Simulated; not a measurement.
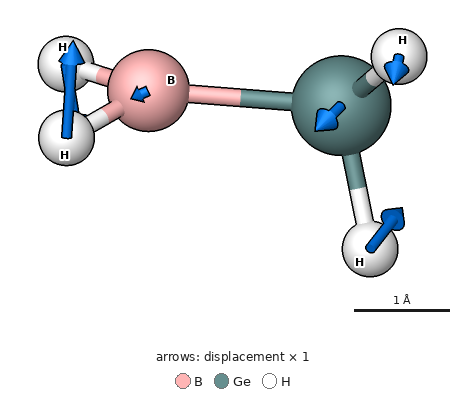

A relaxation of BGeH$_{4}$ (multiplicity 2). The starting structure is drawn; blue arrows show the displacements, at their true length. The two geometries are superimposed by the best rigid fit.

The picture is a ball-and-stick view, seen at a tilt.

The calculation used UKS PBE-D4/def2-SVP. Set-up: force threshold 0.03 eV/Å; at most 250 steps.

What happened in the run?

Answer. Over 9 accepted moves (10 points after the start) the energy falls by 1.407 eV. The largest force component goes from 2 to 0.022 eV/Å. The line search rejected the trial step at point 8 of the run, counted from 0. An H atom moves most after the best rigid fit: 1.08 Å. Largest moves by element: H 1.08 Å, Ge 0.50 Å, B 0.22 Å. Near-neighbour distances that change, for instance: B–H 1.150 → 1.214 Å, B–Ge 2.034 → 1.988 Å, B–H 1.192 → 1.214 Å, Ge–H 1.537 → 1.552 Å. Bond angles that change, for instance: H–B–H 82.8° → 122.5°, B–Ge–H 105.9° → 126.2°, Ge–B–H 137.4° → 119.2°. The run took 12 s on 2 threads of Arm Neoverse V2, on a shared host.
